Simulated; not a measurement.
# V(100) / 5.5 Å vacuum / Mo(100) under bias

Aim: the current through V(100) / 5.5 Å vacuum / Mo(100) against voltage, with the density solved under bias.

Calculated with an electronic-structure code; plane-wave DFT, LDA, PAW files; density and current solved under bias between two reservoirs (Landauer), atoms on ideal sites; PAW set soft_1, in the first sound run; inputs show where later runs differ.

### Step 1. The structure

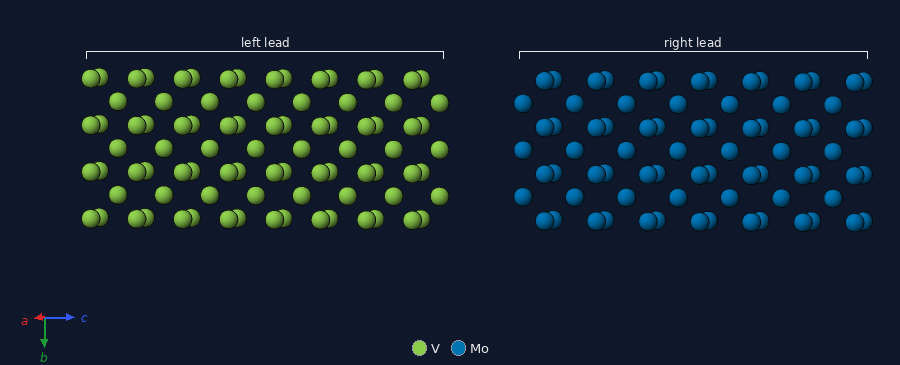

The starting structure, seen from the side, with the c axis across the page (vanadium green, molybdenum blue). 1×3×1 cells are drawn. Some periodic images of atoms are drawn too.

The cell holds 30 atoms: 16 V and 14 Mo. Cell: a = 3.026 Å, b = 3.026 Å, c = 64.319 Å, α = 90.0°, β = 90.0°, γ = 90.0°. It derives from V and Mo. Regions: left lead, 16 atoms (16 V); right lead, 14 atoms (14 Mo). Vacuum lies along c.

### Step 2. Current against voltage

The density is solved on a 6×6 mesh with one point along the slab's normal, since vacuum closes the cell; the transmission takes a finer 14×14 mesh, because tunnelling weighs small parts of the zone. The current is taken at 300 K, and the energy step of 0.036 eV resolves that Fermi function; the density is filled with the wider smearing of 0.1 eV, which the coarser mesh needs. The outer part of each lead acts as a reservoir. Both signs of the bias are run because the two electrodes differ.

input.yaml

```yaml
crystal:
  lattice:
    - [3.026, 0.0, 0.0]
    - [0.0, 3.026, 0.0]
    - [0.0, 0.0, 64.3191063787]
  atoms:
    - { symbol: V, position: [0.0, 0.0, 0.1088323578] }
    - { symbol: V, position: [0.5, 0.5, 0.1323556946] }
    - { symbol: V, position: [0.0, 0.0, 0.1558790314] }
    - { symbol: V, position: [0.5, 0.5, 0.1794023681] }
    - { symbol: V, position: [0.0, 0.0, 0.2029257049] }
    - { symbol: V, position: [0.5, 0.5, 0.2264490417] }
    - { symbol: V, position: [0.0, 0.0, 0.2499723784] }
    - { symbol: V, position: [0.5, 0.5, 0.2734957152] }
    - { symbol: V, position: [0.0, 0.0, 0.297019052] }
    - { symbol: V, position: [0.5, 0.5, 0.3205423887] }
    - { symbol: V, position: [0.0, 0.0, 0.3440657255] }
    - { symbol: V, position: [0.5, 0.5, 0.3675890623] }
    - { symbol: V, position: [0.0, 0.0, 0.391112399] }
    - { symbol: V, position: [0.5, 0.5, 0.4146357358] }
    - { symbol: V, position: [0.0, 0.0, 0.4381590726] }
    - { symbol: V, position: [0.5, 0.5, 0.4616824093] }
    - { symbol: Mo, position: [0.5, 0.5, 0.5471935476] }
    - { symbol: Mo, position: [0.0, 0.0, 0.5736530934] }
    - { symbol: Mo, position: [0.5, 0.5, 0.6001126391] }
    - { symbol: Mo, position: [0.0, 0.0, 0.6265721848] }
    - { symbol: Mo, position: [0.5, 0.5, 0.6530317306] }
    - { symbol: Mo, position: [0.0, 0.0, 0.6794912763] }
    - { symbol: Mo, position: [0.5, 0.5, 0.705950822] }
    - { symbol: Mo, position: [0.0, 0.0, 0.7324103678] }
    - { symbol: Mo, position: [0.5, 0.5, 0.7588699135] }
    - { symbol: Mo, position: [0.0, 0.0, 0.7853294592] }
    - { symbol: Mo, position: [0.5, 0.5, 0.811789005] }
    - { symbol: Mo, position: [0.0, 0.0, 0.8382485507] }
    - { symbol: Mo, position: [0.5, 0.5, 0.8647080964] }
    - { symbol: Mo, position: [0.0, 0.0, 0.8911676422] }
kpoints:
  mp_grid: { grid: [6, 6, 1] }
hamiltonian:
  xc: lda
  pseudopotentials: { kind: paw, paw: { folder: soft_1 }, xc_functional: pbe }
scf:
  occupations: { method: fermi_dirac, width: 0.1 }
  max_iter: 80
output:
  current_voltage:
    leads: [[7, 9], [22, 24]]
    bias: [0.3, -0.3, 0.6, -0.6]
    kmesh: [14, 14]
    de: 0.036
    electrode_ends: [15, 16]
  write_potential: true
  write_density: true
  volumetric_format: npy
  elf: true
```

Launch:

```sh
dft run input.yaml --threads 4 --pin off --max-ram 15360MiB --backend cpu --events-out ev --progress --plain --runs-dir out
```

Numbers of over 12 decimals in the logs are rounded to 6 here.

Log:

```text
Engine: dft, aarch64-unknown-linux-gnu
Pseudopotentials: kind: paw
Pseudopotential: V, paw, valence charge 13, recommended cutoff 420 eV (normal), soft_1/V.paw
Pseudopotential: Mo, paw, valence charge 14, recommended cutoff 420 eV (normal), soft_1/Mo.paw
Functional definition: SPW92
  exchange = slater_x
  correlation = pw_c
Crystal: 30 atoms, lattice volume = 588.949 Å³
Basis set: ecut = 420 eV, 11367 PW (Γ)
Bands: 243, of which v1, the nominal top of the filled ones, is band 202 counted from 1 (201 counted from 0)
Symmetry: 8 space group operations
Space group: P4mm (ITA 99), of the structure as read, at distance tolerance 8.4e-5 Å
k-points: 10 of 36
Non-local potential: V, projectors of the file, l = 0: 3, l = 1: 2, l = 2: 3, l = 3: 1
Non-local potential: Mo, projectors of the file, l = 0: 3, l = 1: 2, l = 2: 2, l = 3: 1
PAW form: soft (Blöchl's): semilocal exchange-correlation on the pseudo side does not see the compensation charge
PAW frozen core: V, regenerated for the run's functional, and the local potential with it (the file was generated under x = pbe(κ = 0.804, μ = 0.219515), c = pbe(β = 0.066725))
PAW frozen core: Mo, regenerated for the run's functional, and the local potential with it (the file was generated under x = pbe(κ = 0.804, μ = 0.219515), c = pbe(β = 0.066725))
PAW one-centre angular grid: V, 590 points (default); XC on 64 Gauss nodes
PAW one-centre angular grid: Mo, 590 points (default); XC on 64 Gauss nodes
Initial wavefunctions: pseudopotential atomic-orbital guess
Functional: x = slater, c = lda
SCF iter   1: F=—  HF=-113611.828058 eV  |F-HF|=—  |Δ(HF+E_count)|=         —  Δρ=1.39e-1  dr2=2.43e4  ethr=3.10e-3  ⟨swp⟩=9.9  Hψ=10973  notcnv=0
preconditioner: auto → LDOS  [metal: Δε(μ)=0.019 eV  Ē_g=3.592 eV  σ=0.100 eV  W_gap=0.05  n_scr=176 (ndim 8)  ℏωp=19.6 eV  f_vac=0.206  D(μ)=34.32/eV (n_scr^D=386)  β→1.0]
SCF iter   2: F=—  HF=-113638.078691 eV  |F-HF|=—  |Δ(HF+E_count)|=    2.63e1  Δρ=1.95e-1  dr2=5.29e3  ethr=3.10e-3  ⟨swp⟩=17.9  Hψ=24947  notcnv=0  defer=5
SCF iter   3: F=—  HF=-113569.645261 eV  |F-HF|=—  |Δ(HF+E_count)|=    6.84e1  Δρ=8.15e-2  dr2=9.95e2  ethr=3.10e-3  ⟨swp⟩=12.0  Hψ=11752  notcnv=0  defer=6
SCF iter   4: F=—  HF=-113570.538437 eV  |F-HF|=—  |Δ(HF+E_count)|=   8.93e-1  Δρ=5.14e-2  dr2=1.28e3  ethr=3.10e-3  ⟨swp⟩=10.6  Hψ=11552  notcnv=0  defer=2
SCF iter   5: F=—  HF=-113559.195254 eV  |F-HF|=—  |Δ(HF+E_count)|=    1.13e1  Δρ=1.76e-2  dr2=1.68e2  ethr=3.10e-3  ⟨swp⟩=6.4  Hψ=5098  notcnv=0  defer=4
SCF iter   6: F=—  HF=-113557.453917 eV  |F-HF|=—  |Δ(HF+E_count)|=    1.74e0  Δρ=1.09e-2  dr2=6.85e1  ethr=3.10e-3  ⟨swp⟩=6.9  Hψ=5408  notcnv=0  defer=5
SCF iter   7: F=—  HF=-113557.188291 eV  |F-HF|=—  |Δ(HF+E_count)|=   2.66e-1  Δρ=4.11e-3  dr2=1.09e1  ethr=3.10e-3  ⟨swp⟩=3.0  Hψ=3238  notcnv=0  defer=5
SCF iter   8: F=—  HF=-113557.093039 eV  |F-HF|=—  |Δ(HF+E_count)|=   9.53e-2  Δρ=3.78e-3  dr2=4.95e0  ethr=2.71e-3  ⟨swp⟩=2.6  Hψ=3376  notcnv=0  defer=1
SCF iter   9: F=—  HF=-113557.042905 eV  |F-HF|=—  |Δ(HF+E_count)|=   5.01e-2  Δρ=1.64e-3  dr2=2.62e0  ethr=1.23e-3  ⟨swp⟩=2.1  Hψ=2689  notcnv=0  defer=1
SCF iter  10: F=—  HF=-113557.025039 eV  |F-HF|=—  |Δ(HF+E_count)|=   1.79e-2  Δρ=1.13e-3  dr2=3.00e-1  ethr=6.49e-4  ⟨swp⟩=2.7  Hψ=2991  notcnv=0  defer=1
SCF iter  11: F=—  HF=-113557.013363 eV  |F-HF|=—  |Δ(HF+E_count)|=   1.17e-2  Δρ=4.87e-4  dr2=3.20e-2  ethr=7.43e-5  ⟨swp⟩=2.1  Hψ=3031  notcnv=0
SCF iter  12: F=—  HF=-113557.012038 eV  |F-HF|=—  |Δ(HF+E_count)|=   1.32e-3  Δρ=1.66e-4  dr2=2.24e-2  ethr=7.93e-6  ⟨swp⟩=2.1  Hψ=3262  notcnv=0
SCF iter  13: F=—  HF=-113557.009932 eV  |F-HF|=—  |Δ(HF+E_count)|=   2.11e-3  Δρ=1.24e-4  dr2=4.51e-3  ethr=5.53e-6  ⟨swp⟩=2.3  Hψ=3078  notcnv=0
SCF iter  14: F=—  HF=-113557.009034 eV  |F-HF|=—  |Δ(HF+E_count)|=   8.98e-4  Δρ=2.10e-4  dr2=2.47e-3  ethr=1.12e-6  ⟨swp⟩=3.5  Hψ=4370  notcnv=0
SCF iter  15: F=—  HF=-113557.009074 eV  |F-HF|=—  |Δ(HF+E_count)|=   4.02e-5  Δρ=4.26e-5  dr2=1.92e-4  ethr=6.10e-7  ⟨swp⟩=2.0  Hψ=3037  notcnv=0
SCF iter  16: F=—  HF=-113557.009068 eV  |F-HF|=—  |Δ(HF+E_count)|=   6.25e-6  Δρ=1.82e-5  dr2=4.62e-6  ethr=4.76e-8  ⟨swp⟩=2.3  Hψ=3372  notcnv=0
SCF iter  17: F=—  HF=-113557.010001 eV  |F-HF|=—  |Δ(HF+E_count)|=   9.34e-4  Δρ=5.12e-6  dr2=4.48e-7  ethr=1.14e-9  ⟨swp⟩=3.7  Hψ=3849  notcnv=0
SCF iter  18: F=—  HF=-113557.010003 eV  |F-HF|=—  |Δ(HF+E_count)|=   1.11e-6  Δρ=2.25e-6  dr2=4.48e-7  ethr=2.48e-11  ⟨swp⟩=20.1  Hψ=11129  notcnv=0
SCF iter  19: F=-113557.010003 eV  HF=-113557.010003 eV  |F-HF|=9.88e-9  |Δ(HF+E_count)|=   1.28e-7  Δρ=1.17e-6  dr2=1.85e-8  ethr=2.48e-11  ⟨swp⟩=1.0  Hψ=5173  notcnv=0
SCF 1 converged in 19 iterations: F = -113557.010003 eV  dr2 = 1.85e-8
  greatest PAW one-centre occupation: 1.000 electrons in one spin orbital (limit 2), on the V atom at site 14 (counted from 0), in its partial waves of l = 0
bias +0 V, iteration  1: dr2 4.22e-1 eV, mean Fermi level 12.6267 eV
bias +0 V, iteration  2: dr2 1.76e-3 eV, mean Fermi level 12.6273 eV
bias +0 V, iteration  3: dr2 9.30e-4 eV, mean Fermi level 12.6271 eV
bias +0 V, iteration  4: dr2 5.67e-5 eV, mean Fermi level 12.6276 eV
bias +0 V, iteration  5: dr2 4.20e-5 eV, mean Fermi level 12.6277 eV
bias +0 V, iteration  6: dr2 1.35e-5 eV, mean Fermi level 12.6278 eV
bias +0 V, iteration  7: dr2 4.46e-7 eV, mean Fermi level 12.6278 eV
bias +0 V, iteration  8: dr2 1.27e-8 eV, mean Fermi level 12.6278 eV
bias +0.3 V, iteration  1: dr2 5.03e2 eV, mean Fermi level 12.5862 eV
bias +0.3 V, iteration  2: dr2 4.08e1 eV, mean Fermi level 12.6155 eV
bias +0.3 V, iteration  3: dr2 1.81e0 eV, mean Fermi level 12.6227 eV
bias +0.3 V, iteration  4: dr2 2.35e-2 eV, mean Fermi level 12.6259 eV
bias +0.3 V, iteration  5: dr2 1.53e-3 eV, mean Fermi level 12.6263 eV
bias +0.3 V, iteration  6: dr2 1.45e-5 eV, mean Fermi level 12.6264 eV
bias +0.3 V, iteration  7: dr2 3.26e-5 eV, mean Fermi level 12.6264 eV
bias +0.3 V, iteration  8: dr2 6.74e-7 eV, mean Fermi level 12.6263 eV
bias +0.3 V, iteration  9: dr2 4.56e-7 eV, mean Fermi level 12.6263 eV
bias +0.3 V, iteration 10: dr2 1.15e-8 eV, mean Fermi level 12.6263 eV
bias -0.3 V, iteration  1: dr2 2.33e-1 eV, mean Fermi level 12.6294 eV
bias -0.3 V, iteration  2: dr2 1.65e-2 eV, mean Fermi level 12.6292 eV
bias -0.3 V, iteration  3: dr2 6.97e-5 eV, mean Fermi level 12.6290 eV
bias -0.3 V, iteration  4: dr2 1.69e-5 eV, mean Fermi level 12.6290 eV
bias -0.3 V, iteration  5: dr2 2.96e-5 eV, mean Fermi level 12.6290 eV
bias -0.3 V, iteration  6: dr2 9.71e-6 eV, mean Fermi level 12.6290 eV
bias -0.3 V, iteration  7: dr2 5.61e-7 eV, mean Fermi level 12.6290 eV
bias -0.3 V, iteration  8: dr2 4.35e-8 eV, mean Fermi level 12.6290 eV
bias +0.6 V, iteration  1: dr2 9.10e-1 eV, mean Fermi level 12.6288 eV
bias +0.6 V, iteration  2: dr2 1.32e-1 eV, mean Fermi level 12.6303 eV
bias +0.6 V, iteration  3: dr2 7.71e-3 eV, mean Fermi level 12.6304 eV
bias +0.6 V, iteration  4: dr2 8.21e-4 eV, mean Fermi level 12.6306 eV
bias +0.6 V, iteration  5: dr2 1.64e-3 eV, mean Fermi level 12.6302 eV
bias +0.6 V, iteration  6: dr2 3.38e-4 eV, mean Fermi level 12.6304 eV
bias +0.6 V, iteration  7: dr2 9.09e-6 eV, mean Fermi level 12.6305 eV
bias +0.6 V, iteration  8: dr2 1.55e-6 eV, mean Fermi level 12.6305 eV
bias +0.6 V, iteration  9: dr2 1.69e-7 eV, mean Fermi level 12.6305 eV
bias +0.6 V, iteration 10: dr2 4.89e-9 eV, mean Fermi level 12.6305 eV
bias -0.6 V, iteration  1: dr2 2.12e0 eV, mean Fermi level 12.6292 eV
bias -0.6 V, iteration  2: dr2 6.73e-1 eV, mean Fermi level 12.6324 eV
bias -0.6 V, iteration  3: dr2 3.10e-1 eV, mean Fermi level 12.6328 eV
bias -0.6 V, iteration  4: dr2 9.49e-3 eV, mean Fermi level 12.6328 eV
bias -0.6 V, iteration  5: dr2 2.24e-3 eV, mean Fermi level 12.6326 eV
bias -0.6 V, iteration  6: dr2 1.01e-3 eV, mean Fermi level 12.6325 eV
bias -0.6 V, iteration  7: dr2 1.75e-4 eV, mean Fermi level 12.6325 eV
bias -0.6 V, iteration  8: dr2 1.89e-5 eV, mean Fermi level 12.6325 eV
bias -0.6 V, iteration  9: dr2 9.63e-8 eV, mean Fermi level 12.6326 eV
transmission: 127 of 1224 steps passed
transmission: 247 of 1224 steps passed
[...]
transmission: 1224 of 1224 steps passed
WARN: The output density's exchange-correlation potential varies sharply where the density is thin. Do not read a vacuum level from v_tot or v_xc, or from such a field of the output density. On a cell that repeats whose density bears no net charge and no dipole along the vacuum's axis use v_es (v_loc + v_h of the components); under efield.dipole_correction with no amplitude use v_es + v_field, which holds any externa [...]
SCF converged after 19 iterations
Free energy (F): -113557.010003 eV
Harris-Foulkes:  -113557.010003 eV  (|F-HF|=9.88e-9)
Internal energy: -113555.640155 eV  (E = F + TS)
E sigma→0 (E₀):  -113556.325079 eV
Entropy (-TS):   -1.369847 eV (-45.662 meV/atom)
Fermi energy:    12.625358 eV
--- Per-component energies (eV) ---
  E_band       = -5474.492880
  E_kinetic    = 10616.429218
  E_local      = -535957.568878  (includes V_loc(G=0)·N_el)
  E_nonlocal   = 3523.174277
  E_hartree    = 263699.426515
  E_xc         = -4265.525338
  E_vxc        = -5375.094074  (∫ρ·V_xc dr)
  E_paw        = -60576.169111  (= ΣΔE_a)
  E_vpaw       = -5680.294424  (= ΣTr[D̂ρ^β])
  E_aug_tail   = 0.016112  (compensation charges beyond the density's cutoff)
  E_ewald      = 209392.419229
  E_core_change = 12.157821  (= ΣΔE_core)
  E_smearing   = -1.369847  (= −TS)
  E_closure    = 0.000000  (closes the sum)
  Σ components = -113557.010003   (vs F -113557.010003, Δ=0.00e0)
--- Band table (eV; the first three rows and the last of 10) ---
  k-point 0: bands = [... 198 lower, 12.9834, 12.9846, 12.9846, 12.9965, 12.9965, 13.0075, 13.0275, 13.0275, ... 37 higher]
  k-point 1: bands = [... 198 lower, 12.7222, 12.7228, 12.7576, 12.7699, 12.7774, 12.7991, 12.8791, 12.8874, ... 37 higher]
  k-point 2: bands = [... 198 lower, 12.5832, 12.6096, 12.6150, 12.6173, 12.7133, 12.7198, 12.7260, 12.7308, ... 37 higher]
  k-point 9: bands = [... 198 lower, 13.4706, 13.4706, 13.6119, 13.6119, 13.9506, 13.9506, 14.1285, 14.1422, ... 37 higher]
--- Current–voltage curve ---
  leads      : [7, 9] from 7.00 to 29.69 and [22, 24] from 35.19 to 57.32 Å, reservoirs outside 21.44 and 43.24
  electrodes : end at 29.69 and 35.19 Å
  density    : 452 bands, filled at a thermal energy of 1.000e-1 eV; current at 300 K
  bias (V)   current (A)   every other point   every other energy   edges, levels   drop (V)   electrons moved   misfit (meV)   iterations
        +0      0.0000e0            0.0000e0             0.0000e0        0.0000e0     +0.000            0.00e0           36.7   8
      +0.3     1.9062e-6           2.2133e-6            1.9339e-6       1.8397e-8     +0.277           2.73e-3           41.2   10
      -0.3    -1.9033e-6          -1.1495e-6           -1.9119e-6       3.4122e-9     -0.292          -3.40e-3           38.4   8
      +0.6     3.8897e-6           3.3509e-6            3.8830e-6       3.0376e-8     +0.562           5.13e-3           42.9   10
      -0.6    -3.8252e-6          -2.5961e-6           -3.8236e-6       4.1968e-8     -0.580          -4.52e-3           38.9   9
  At 0 V the conductance is 6.8347e-6 S, 7.4642e13 S/m².
```

Wall time 34 min (4 threads of Arm Neoverse V1, shared host); peak memory 6.5 GiB.

The column dr2 measures how far the density is from self-consistency, as an energy; F and HF (Harris–Foulkes) agree once it is small.

This run has no spin polarisation, although V can carry a moment.

This step gave:

```yaml
free_energy: -113557.0100 eV
energy_at_zero_smearing: -113556.3251 eV
fermi_energy: 12.63 eV
conductance_at_0_v: 7.46e13 S/m²
conductance_at_0_v_per_cell: 0.08821 G₀
current_at_0p3_v: 1.91e-6 A
voltage_drop_at_0p3_v: 0.2771 V
current_at_minus_0p3_v: -1.90e-6 A
voltage_drop_at_minus_0p3_v: -0.2920 V
current_at_0p6_v: 3.89e-6 A
voltage_drop_at_0p6_v: 0.5615 V
current_at_minus_0p6_v: -3.83e-6 A
voltage_drop_at_minus_0p6_v: -0.5800 V
cell_area: 9.157 Å²
i_v_at_the_lowest_positive_bias_per_cell: 0.08201 G₀
```

Cell area 9.157 Å². Current through one cell, I against bias:

```
bias (V)  current through one cell, I (μA)
  -0.600                             -3.83
  -0.300                             -1.90
   0.000                                 0
   0.300                              1.91
   0.600                              3.89
```

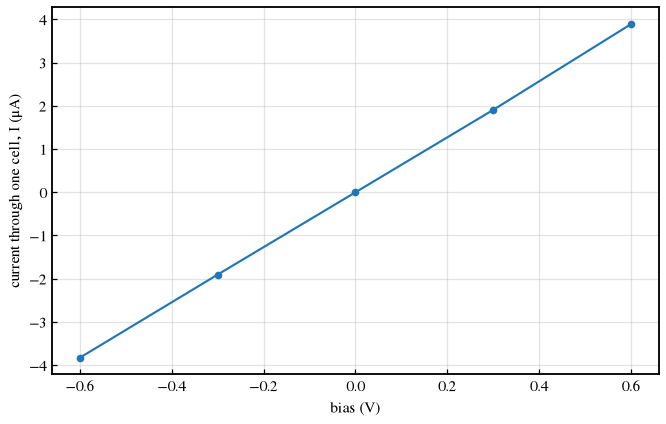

Current through one cell, I against bias.

Curves for up to five of the biases; the window between the two Fermi levels is ±V/2. Transmission per spin, zone mean against energy, zero at the mean Fermi level; read off at these points:

```
energy (eV)     0 V   0.3 V  -0.3 V   0.6 V  -0.6 V
      -0.50       -       -       -  0.0108  0.0473
      -0.40       -  0.0223  0.0441  0.0263  0.0345
      -0.30       -  0.0585  0.0382  0.0270  0.0468
      -0.29       -  0.0676  0.0385  0.0278  0.0512
      -0.20  0.0274  0.0476  0.0504  0.0625  0.0605
      -0.10  0.0647  0.0272  0.0592  0.0626  0.0752
       0.00  0.0895   0.101  0.0911  0.0575  0.0777
       0.04  0.0961  0.0990   0.106  0.0751  0.0790
       0.10   0.113   0.111  0.0989   0.110  0.0631
       0.20   0.135   0.142  0.0495   0.118   0.102
       0.22   0.141   0.142  0.0531   0.126   0.116
       0.30       -   0.146   0.110   0.133   0.154
       0.32       -   0.149   0.129   0.139   0.145
       0.40       -   0.111   0.152   0.151   0.153
       0.50       -       -       -   0.196   0.150
```

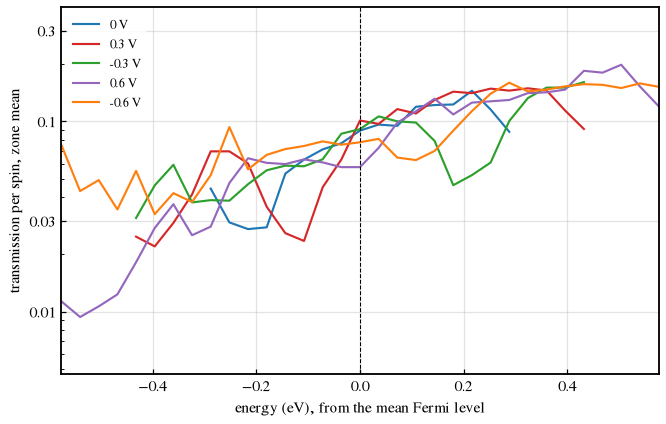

Transmission per spin, zone mean against energy.

Open channels of the leads at 0 V, zone mean against energy, zero at the Fermi level:

```
energy (eV)  channels left  channels right
     -0.288           2.77            1.58
     -0.252           2.87            1.60
     -0.216           2.93            1.72
     -0.180           2.93            1.70
     -0.144           2.81            1.60
     -0.108           2.69            1.60
     -0.072           2.73            1.68
     -0.036           2.55            1.63
      0.000           2.42            1.62
      0.036           2.32            1.60
      0.072           2.28            1.74
      0.108           2.28            1.74
      0.144           2.28            1.68
      0.180           1.99            1.70
      0.216           1.91            1.66
      0.252           1.83            1.79
      0.288           1.73            2.03
```

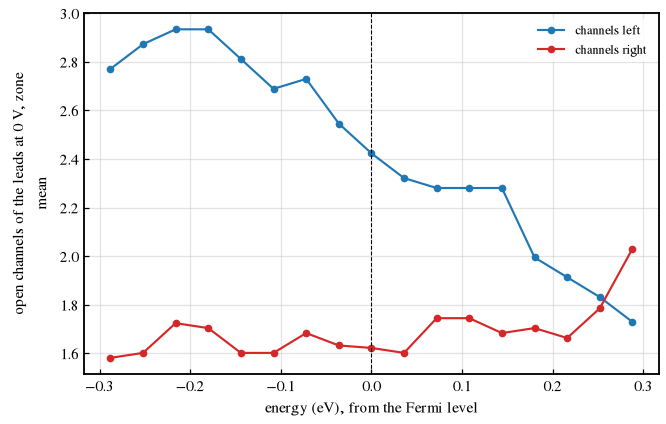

Open channels of the leads at 0 V, zone mean against energy.

Hartree potential energy less that at 0 V, planar mean against z:

```
z (Å)  0.3 V (eV)  -0.3 V (eV)  0.6 V (eV)  -0.6 V (eV)
    0    -0.00135       5.6e-4     0.00344      0.00111
   10       0.148       -0.149       0.303       -0.295
   20       0.141       -0.147       0.290       -0.292
   30       0.134       -0.126       0.266       -0.179
   40      -0.132        0.143      -0.269        0.283
   50      -0.150        0.150      -0.294        0.303
   60      -0.131        0.131      -0.256        0.262
```

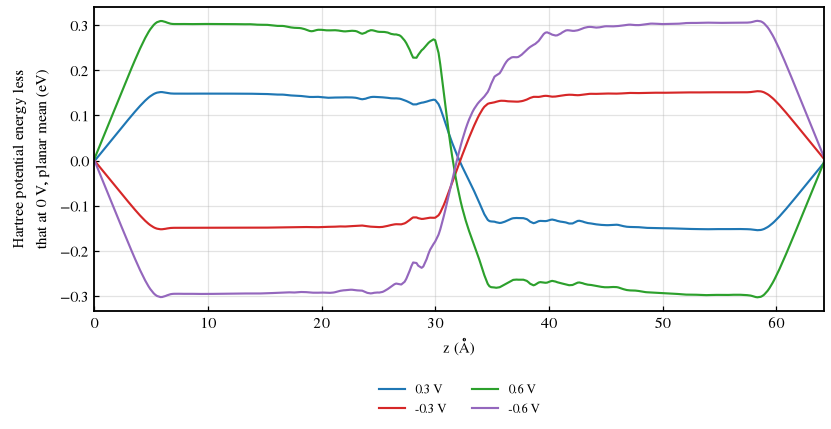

Hartree potential energy less that at 0 V, planar mean, plotted against z.

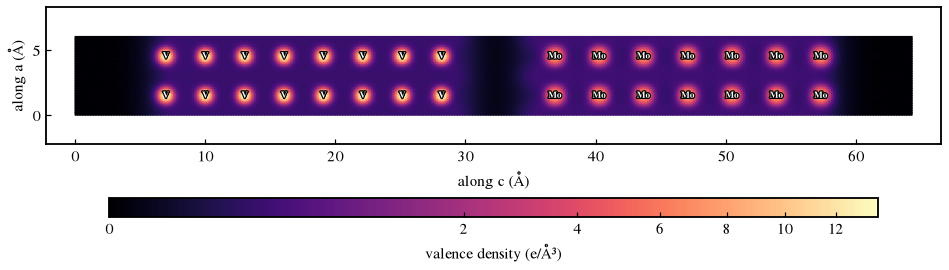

Valence density in the ca plane at fractional y = 0.000, with atoms of V and Mo within 0.2 Å of it. It is the smooth field of the valence electrons, not physical close to the nuclei. The map starts off the cell's origin, so that atoms lie inside it. The colour scale is stretched toward low values.

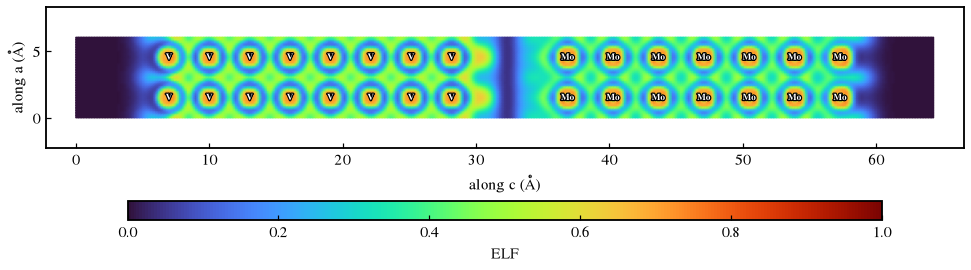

ELF in the ca plane at fractional y = 0.000, with atoms of V and Mo within 0.2 Å of it. It is the smooth field of the valence electrons, not physical close to the nuclei. The map starts off the cell's origin, so that atoms lie inside it.

[end of part 1 of 2]

[Logs are printed without paths, hosts, clocks, repeated set-up lines and the standing remarks that a program may print on its own settings, such as how far it seeks lower states.]

[Hosts, paths, dates, database ids (printed as entryN), source tags and the programs' standing remarks are cut or masked in the printed files.]
